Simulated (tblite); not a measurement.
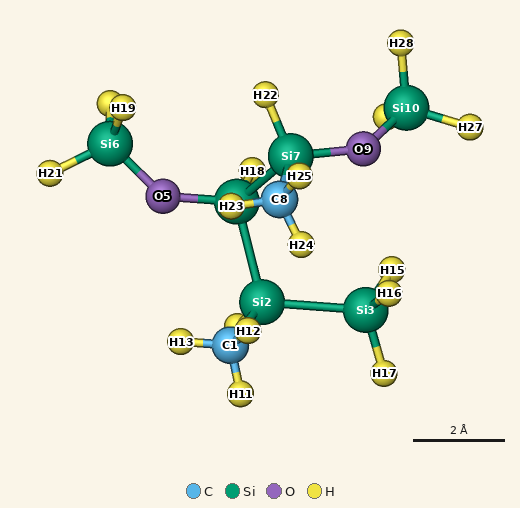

The starting structure (ball-and-stick view, seen on its broad side; atoms are numbered from 1 in the order of the input). Bond lengths as drawn: C–H 1.09 to 1.11 Å, C–Si 1.85 to 1.86 Å, H–Si 1.47 to 1.49 Å, O–Si 1.65 to 1.66 Å and Si–Si 2.30 to 2.34 Å.

**C2H18O2Si6: geometry relaxation (part 1 of 2)**

The run: geometry relaxation of C2H18O2Si6, SMILES C[Si@H]([SiH3])[Si@@H](O[SiH3])[Si@@H](C)O[SiH3]. Method and program: GFN2-xTB geometry optimisation, gas phase (tblite 0.8.0).

Input
```
{"job": {"xc": "GFN2-xTB", "basis": "xTB", "kind": "relax"}, "charge": 0, "multiplicity": 1}
C     -2.335500    -0.137000     1.994800
Si    -2.195400    -0.304700     0.154800
Si    -1.798800    -2.504300    -0.385200
Si    -0.437500     0.960200    -0.621700
O     -0.565000     2.492800     0.001600
Si     0.183400     3.967000    -0.112600
Si     1.604100    -0.004000    -0.009500
C      1.639900    -0.276100     1.825700
O      1.873500    -1.399700    -0.873100
Si     2.271000    -1.864400    -2.408300
H     -3.202200    -0.704300     2.373800
H     -1.457500    -0.495400     2.522400
H     -2.502000     0.912900     2.291700
H     -3.450100     0.162200    -0.474800
H     -1.519600    -2.619900    -1.837900
H     -0.649400    -3.007300     0.397900
H     -2.991500    -3.329300    -0.048900
H     -0.503400     1.019700    -2.097000
H      1.564300     3.841300     0.431400
H      0.248100     4.402800    -1.520100
H     -0.565200     4.965500     0.700900
H      2.670500     0.965500    -0.357000
H      1.399300     0.642900     2.382700
H      0.913700    -1.059600     2.123800
H      2.627200    -0.604000     2.150700
H      1.235100    -1.359700    -3.345300
H      2.325100    -3.338900    -2.478400
H      3.597000    -1.296900    -2.768200
```

The first line tells a small driver script what to run in tblite; the rest is the geometry in Å.

Launched with:
```bash
OMP_NUM_THREADS=1 python <driver script> task.json out
```

What the program printed
```
step      E/eV     max force
  0    -874.57470    1.674
  1    -874.70179    0.636
  2    -874.75877    0.499
  3    -874.80736    0.549
  4    -874.84424    0.560
  5    -874.88165    0.438
  6    -874.91606    0.448
  7    -874.94650    0.496
  8    -874.96737    0.280
  9    -874.97980    0.211
 10    -874.98893    0.206
 11    -874.99744    0.274
 12    -875.00580    0.239
 13    -875.01339    0.189
 14    -875.01921    0.149
 15    -875.02332    0.136
 16    -875.02637    0.134
 17    -875.02884    0.106
 18    -875.03102    0.100
 19    -875.03305    0.100
 20    -875.03502    0.121
 21    -875.03694    0.098
 22    -875.03871    0.079
 23    -875.04040    0.096
 24    -875.04218    0.123
 25    -875.04422    0.128
 26    -875.04657    0.114
 27    -875.04900    0.113
 28    -875.05139    0.104
 29    -875.05398    0.153
 30    -875.05714    0.175
 31    -875.06109    0.203
 32    -875.06543    0.199
 33    -875.06908    0.155
 34    -875.07149    0.097
 35    -875.07333    0.098
 36    -875.07524    0.106
 37    -875.07713    0.110
 38    -875.07878    0.092
 39    -875.08030    0.072
 40    -875.08194    0.099
 41    -875.08378    0.121
 42    -875.08548    0.103
 43    -875.08679    0.098
 44    -875.08798    0.091
 45    -875.08934    0.106
 46    -875.09082    0.127
 47    -875.09213    0.095
 48    -875.09329    0.088
 49    -875.09441    0.081
 50    -875.09562    0.118
 51    -875.09730    0.117
 52    -875.09876    0.065
 53    -875.09995    0.073
 54    -875.10121    0.089
 55    -875.10286    0.128
 56    -875.10470    0.129
 57    -875.10437    0.227
 58    -875.10683    0.055
 59    -875.10733    0.049
 60    -875.10848    0.070
 61    -875.10923    0.080
 62    -875.11135    0.096
 63    -875.11318    0.099
 64    -875.11500    0.077
 65    -875.11616    0.068
 66    -875.11676    0.092
 67    -875.11772    0.062
 68    -875.11864    0.058
 69    -875.11995    0.079
 70    -875.12098    0.072
 71    -875.12199    0.063
 72    -875.12261    0.051
 73    -875.12307    0.041
 74    -875.12348    0.038
 75    -875.12348    0.038
 76    -875.12370    0.032
 77    -875.12408    0.037
 78    -875.12428    0.039
 79    -875.12473    0.043
 80    -875.12511    0.045
 81    -875.12549    0.036
 82    -875.12577    0.040
 83    -875.12604    0.040
 84    -875.12631    0.036
 85    -875.12664    0.045
 86    -875.12700    0.050
 87    -875.12734    0.040
 88    -875.12762    0.038
 89    -875.12782    0.031
 90    -875.12802    0.029
 91    -875.12825    0.034
 92    -875.12852    0.042
 93    -875.12878    0.038
 94    -875.12901    0.039
 95    -875.12924    0.044
 96    -875.12949    0.042
 97    -875.12974    0.039
 98    -875.12994    0.027
 99    -875.13009    0.030
100    -875.13024    0.036
101    -875.13044    0.037
102    -875.13071    0.040
103    -875.13106    0.039
104    -875.13145    0.056
105    -875.13186    0.062
106    -875.13222    0.043
107    -875.13254    0.035
108    -875.13284    0.034
109    -875.13316    0.052
110    -875.13348    0.049
111    -875.13375    0.037
112    -875.13396    0.025
113    -875.13416    0.034
114    -875.13440    0.056
115    -875.13470    0.068
116    -875.13503    0.055
117    -875.13529    0.033
118    -875.13548    0.033
119    -875.13565    0.036
120    -875.13582    0.042
121    -875.13600    0.039
122    -875.13618    0.034
123    -875.13637    0.034
124    -875.13654    0.032
125    -875.13670    0.028
126    -875.13686    0.024
127    -875.13703    0.030
128    -875.13726    0.036
129    -875.13754    0.036
130    -875.13780    0.031
131    -875.13796    0.028
132    -875.13806    0.018
133    -875.13817    0.023
134    -875.13833    0.032
135    -875.13856    0.039
136    -875.13881    0.042
137    -875.13901    0.029
138    -875.13915    0.024
139    -875.13928    0.028
140    -875.13942    0.029
141    -875.13960    0.030
142    -875.13981    0.032
143    -875.14004    0.036
144    -875.14030    0.042
145    -875.14057    0.039
146    -875.14084    0.034
147    -875.14108    0.039
148    -875.14131    0.039
149    -875.14156    0.041
150    -875.14185    0.033
151    -875.14219    0.042
152    -875.14263    0.052
153    -875.14314    0.066
154    -875.14365    0.061
155    -875.14403    0.037
156    -875.14409    0.093
157    -875.14445    0.035
158    -875.14465    0.035
159    -875.14513    0.066
160    -875.14546    0.059
161    -875.14577    0.046
162    -875.14596    0.029
163    -875.14612    0.024
164    -875.14627    0.037
165    -875.14647    0.049
166    -875.14667    0.041
167    -875.14684    0.026
168    -875.14696    0.040
169    -875.14717    0.034
170    -875.14744    0.030
171    -875.14764    0.027
172    -875.14788    0.028
173    -875.14812    0.033
174    -875.14842    0.031
175    -875.14877    0.035
176    -875.14910    0.029
177    -875.14937    0.031
178    -875.14962    0.031
179    -875.14993    0.030
180    -875.15028    0.045
181    -875.15054    0.034
182    -875.15076    0.033
183    -875.15093    0.025
184    -875.15120    0.031
185    -875.15149    0.051
186    -875.15190    0.062
187    -875.15224    0.059
188    -875.15259    0.037
189    -875.15294    0.032
190    -875.15326    0.034
191    -875.15358    0.044
192    -875.15391    0.055
193    -875.15423    0.028
194    -875.15452    0.025
195    -875.15475    0.040
196    -875.15495    0.031
197    -875.15513    0.023
198    -875.15524    0.024
199    -875.15531    0.016
200    -875.15535    0.011
201    -875.15539    0.012
202    -875.15544    0.018
203    -875.15549    0.019
204    -875.15553    0.015
205    -875.15557    0.012
206    -875.15561    0.013
207    -875.15564    0.013
208    -875.15566    0.013
209    -875.15569    0.015
210    -875.15572    0.014
211    -875.15575    0.013
212    -875.15577    0.010
213    -875.15580    0.010
214    -875.15582    0.014
215    -875.15586    0.019
216    -875.15591    0.018
217    -875.15596    0.016
218    -875.15600    0.013
219    -875.15604    0.018
220    -875.15609    0.020
221    -875.15615    0.020
222    -875.15622    0.019
223    -875.15630    0.016
224    -875.15637    0.021
225    -875.15646    0.028
226    -875.15659    0.032
227    -875.15677    0.048
228    -875.15699    0.051
229    -875.15726    0.045
230    -875.15754    0.049
231    -875.15783    0.057
232    -875.15810    0.055
233    -875.15834    0.042
234    -875.15845    0.038
235    -875.15849    0.076
236    -875.15866    0.029
237    -875.15874    0.017
238    -875.15895    0.032
239    -875.15908    0.039
240    -875.15925    0.031
241    -875.15937    0.019
242    -875.15950    0.019
243    -875.15962    0.030
244    -875.15980    0.035
245    -875.16003    0.036
246    -875.16031    0.031
247    -875.16060    0.041
248    -875.16089    0.055
249    -875.16112    0.058
250    -875.16121    0.059
251    -875.16162    0.028
252    -875.16186    0.029
253    -875.16229    0.047
254    -875.16262    0.053
255    -875.16308    0.060
256    -875.16357    0.054
257    -875.16403    0.055
258    -875.16426    0.041
259    -875.16448    0.040
260    -875.16468    0.040
261    -875.16482    0.078
262    -875.16502    0.068
263    -875.16523    0.038
264    -875.16538    0.021
265    -875.16549    0.020
266    -875.16559    0.017
267    -875.16570    0.016
268    -875.16581    0.018
269    -875.16592    0.022
270    -875.16601    0.020
271    -875.16609    0.015
272    -875.16617    0.015
273    -875.16625    0.017
274    -875.16632    0.018
275    -875.16640    0.017
276    -875.16646    0.019
277    -875.16652    0.017
278    -875.16657    0.016
279    -875.16663    0.018
280    -875.16672    0.021
281    -875.16683    0.026
282    -875.16700    0.027
283    -875.16717    0.027
284    -875.16734    0.025
285    -875.16749    0.032
286    -875.16767    0.034
287    -875.16785    0.028
288    -875.16800    0.027
289    -875.16812    0.030
290    -875.16824    0.031
291    -875.16842    0.024
292    -875.16855    0.024
293    -875.16869    0.019
294    -875.16880    0.025
295    -875.16895    0.026
296    -875.16911    0.029
297    -875.16930    0.032
298    -875.16948    0.029
299    -875.16966    0.038
300    -875.16982    0.039
301    -875.16997    0.037
302    -875.17013    0.038
303    -875.17031    0.028
304    -875.17042    0.028
305    -875.17060    0.033
306    -875.17078    0.037
307    -875.17100    0.033
308    -875.17119    0.031
309    -875.17133    0.022
310    -875.17142    0.029
311    -875.17151    0.028
312    -875.17163    0.019
313    -875.17171    0.021
314    -875.17180    0.021
315    -875.17187    0.024
316    -875.17196    0.022
317    -875.17205    0.025
318    -875.17214    0.020
319    -875.17223    0.020
320    -875.17232    0.020
321    -875.17241    0.017
322    -875.17249    0.020
323    -875.17256    0.015
324    -875.17260    0.013
325    -875.17262    0.016
326    -875.17266    0.014
327    -875.17275    0.021
328    -875.17281    0.022
329    -875.17287    0.015
330    -875.17290    0.014
331    -875.17294    0.013
332    -875.17298    0.016
333    -875.17302    0.016
334    -875.17306    0.013
335    -875.17309    0.012
336    -875.17311    0.012
337    -875.17313    0.014
338    -875.17316    0.015
339    -875.17319    0.014
340    -875.17322    0.013
341    -875.17325    0.013
342    -875.17329    0.019
343    -875.17333    0.023
344    -875.17338    0.019
345    -875.17342    0.012
346    -875.17345    0.015
347    -875.17348    0.019
348    -875.17353    0.020
349    -875.17359    0.026
350    -875.17367    0.027
351    -875.17374    0.021
352    -875.17381    0.019
353    -875.17387    0.021
354    -875.17395    0.025
355    -875.17403    0.028
356    -875.17413    0.027
357    -875.17426    0.027
358    -875.17442    0.028
359    -875.17460    0.025
360    -875.17476    0.021
361    -875.17489    0.022
362    -875.17500    0.027
363    -875.17502    0.037
364    -875.17522    0.024
365    -875.17534    0.019
366    -875.17555    0.034
367    -875.17564    0.037
368    -875.17575    0.030
369    -875.17599    0.026
370    -875.17609    0.026
371    -875.17632    0.029
372    -875.17647    0.032
373    -875.17670    0.044
374    -875.17690    0.036
375    -875.17715    0.031
376    -875.17740    0.037
377    -875.17760    0.040
378    -875.17793    0.054
379    -875.17818    0.045
380    -875.17837    0.036
381    -875.17849    0.034
382    -875.17862    0.029
383    -875.17874    0.021
384    -875.17886    0.029
385    -875.17894    0.024
386    -875.17905    0.019
387    -875.17913    0.019
388    -875.17923    0.020
389    -875.17932    0.023
390    -875.17941    0.017
391    -875.17948    0.016
392    -875.17955    0.018
393    -875.17964    0.025
394    -875.17975    0.027
395    -875.17988    0.030
396    -875.18000    0.026
397    -875.18008    0.014
398    -875.18012    0.011
399    -875.18014    0.009
400    -875.18016    0.010
401    -875.18019    0.012
402    -875.18023    0.013
403    -875.18027    0.014
404    -875.18029    0.013
405    -875.18032    0.010
406    -875.18034    0.010
407    -875.18037    0.010
408    -875.18039    0.012
409    -875.18041    0.010
410    -875.18044    0.010
411    -875.18046    0.011
412    -875.18049    0.013
413    -875.18052    0.014
414    -875.18054    0.011
415    -875.18056    0.010
416    -875.18058    0.012
417    -875.18061    0.012
418    -875.18063    0.012
419    -875.18066    0.010
420    -875.18067    0.009
421    -875.18069    0.008
422    -875.18070    0.008
423    -875.18071    0.009
424    -875.18073    0.008
425    -875.18074    0.007
426    -875.18075    0.007
427    -875.18076    0.007
428    -875.18077    0.008
429    -875.18079    0.008
430    -875.18080    0.008
431    -875.18081    0.007
432    -875.18083    0.008
433    -875.18084    0.009
434    -875.18086    0.009
435    -875.18087    0.008
436    -875.18088    0.007
437    -875.18089    0.007
438    -875.18091    0.008
439    -875.18092    0.009
440    -875.18094    0.009
441    -875.18095    0.008
442    -875.18096    0.006
443    -875.18096    0.006
444    -875.18097    0.007
445    -875.18098    0.008
446    -875.18099    0.008
447    -875.18100    0.007
448    -875.18101    0.007
449    -875.18102    0.007
450    -875.18103    0.009
451    -875.18104    0.009
452    -875.18104    0.005
453    -875.18105    0.005
454    -875.18106    0.005
455    -875.18107    0.008
456    -875.18108    0.007
457    -875.18109    0.008
458    -875.18110    0.008
459    -875.18111    0.011
460    -875.18112    0.010
461    -875.18113    0.007
462    -875.18115    0.008
463    -875.18116    0.009
464    -875.18117    0.009
465    -875.18119    0.009
466    -875.18121    0.010
467    -875.18122    0.009
468    -875.18124    0.010
469    -875.18125    0.010
470    -875.18127    0.009
471    -875.18128    0.008
472    -875.18130    0.011
473    -875.18132    0.011
474    -875.18133    0.011
475    -875.18135    0.009
476    -875.18136    0.007
477    -875.18137    0.007
478    -875.18138    0.011
479    -875.18139    0.013
480    -875.18140    0.010
481    -875.18141    0.008
482    -875.18143    0.007
483    -875.18144    0.013
484    -875.18145    0.016
485    -875.18147    0.014
486    -875.18149    0.009
487    -875.18151    0.009
488    -875.18152    0.012
489    -875.18154    0.012
490    -875.18157    0.012
491    -875.18159    0.015
492    -875.18160    0.011
493    -875.18162    0.006
494    -875.18163    0.009
495    -875.18164    0.010
496    -875.18166    0.011
497    -875.18168    0.008
498    -875.18170    0.008
499    -875.18171    0.008
500    -875.18173    0.009
501    -875.18174    0.009
502    -875.18175    0.011
503    -875.18176    0.008
504    -875.18177    0.009
505    -875.18179    0.010
506    -875.18180    0.007
507    -875.18181    0.008
508    -875.18182    0.008
509    -875.18183    0.008
510    -875.18185    0.009
511    -875.18186    0.010
512    -875.18187    0.011
513    -875.18188    0.008
514    -875.18189    0.008
515    -875.18190    0.007
516    -875.18191    0.006
517    -875.18192    0.006
518    -875.18193    0.011
519    -875.18194    0.011
520    -875.18196    0.008
521    -875.18198    0.009
522    -875.18200    0.009
523    -875.18202    0.010
524    -875.18203    0.007
525    -875.18204    0.005
526    -875.18205    0.007
527    -875.18206    0.008
528    -875.18207    0.008
529    -875.18208    0.005
530    -875.18208    0.005
531    -875.18209    0.005
532    -875.18209    0.005
533    -875.18210    0.005
534    -875.18211    0.005
535    -875.18211    0.006
536    -875.18211    0.005
537    -875.18212    0.006
538    -875.18213    0.005
539    -875.18213    0.004
540    -875.18214    0.004
```

The GFN2-xTB geometry optimisation behind this (28 atoms in its input) needed 9.9 s of wall time on one thread of Arm Neoverse V1. The host was shared, so the time is rough.
